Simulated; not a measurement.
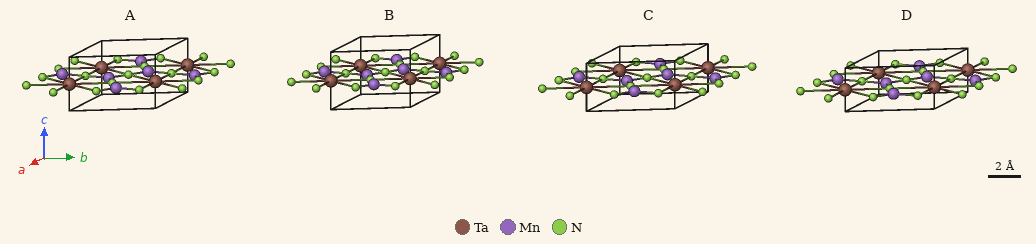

4 geometries from one relaxation of a crystal of TaMn₂N₃ (a generated structure, set up in P6/mmm) (coarse preliminary run), in shuffled order. Style: ball-and-stick. Shown: the cell of the calculation, slightly off an axis.

The calculation used DFT PBE, scalar-relativistic, plane waves, PAW. Set-up: plane-wave cutoff 420 eV; k-point mesh 6 × 6 × 4; occupations gaussian; smearing width 0.1 eV; collinear spin; cell and atoms relaxed; force threshold 0.04 eV/Å; at most 70 steps.

Order the frames from highest to lowest energy.

Answer. B, A, C, D. They are steps 0, 2, 4, 10, at +7.157 eV per cell of the calculation, +1.652 eV per cell of the calculation, +0.524 eV per cell of the calculation relative to the last. No atom moves by more than 0.005 Å relative to the cell. The volume changes by −3.8 %, with a = b 5.115 → 5.773 Å (+12.8 %), c 3.764 → 2.844 Å (−24.4 %). Some distances before and after: Ta–Ta 3.764 → 2.844 Å, Mn–Ta 2.953 → 3.333 Å, N–Ta 2.558 → 2.886 Å, Mn–N 1.477 → 1.666 Å. The space group stays P6/mmm (No. 191). Over 8 accepted moves (10 points after the start) the energy falls by 7.157 eV per cell of the calculation. All forces vanish by symmetry, so only the cell relaxes. Pressure: 64.36 GPa at the start and 0.02 GPa at the end. The SCF was repeated twice at an unchanged geometry on a basis and grid sized afresh for the cell, which shifted the energy by 95.7 meV per cell of the calculation at most. The program noted that the starting moments weren't kept. The run may lie on a higher electronic state than the lowest, so the end point isn't shown to be the ground-state structure.

Limits of the set-up: the k-point mesh is coarse for a cell with partly filled bands.

The PBE cell relaxation behind this (6 atoms in its input) took 2.4 min of wall time on one thread of Arm Neoverse V2, with a peak memory of 0.45 GiB. Command: `dft run input.yaml --threads 1 --pin off --max-ram 2560MiB --backend cpu --events-out ev --progress --plain --runs-dir out`. The host was shared with other jobs. The program was a development build.
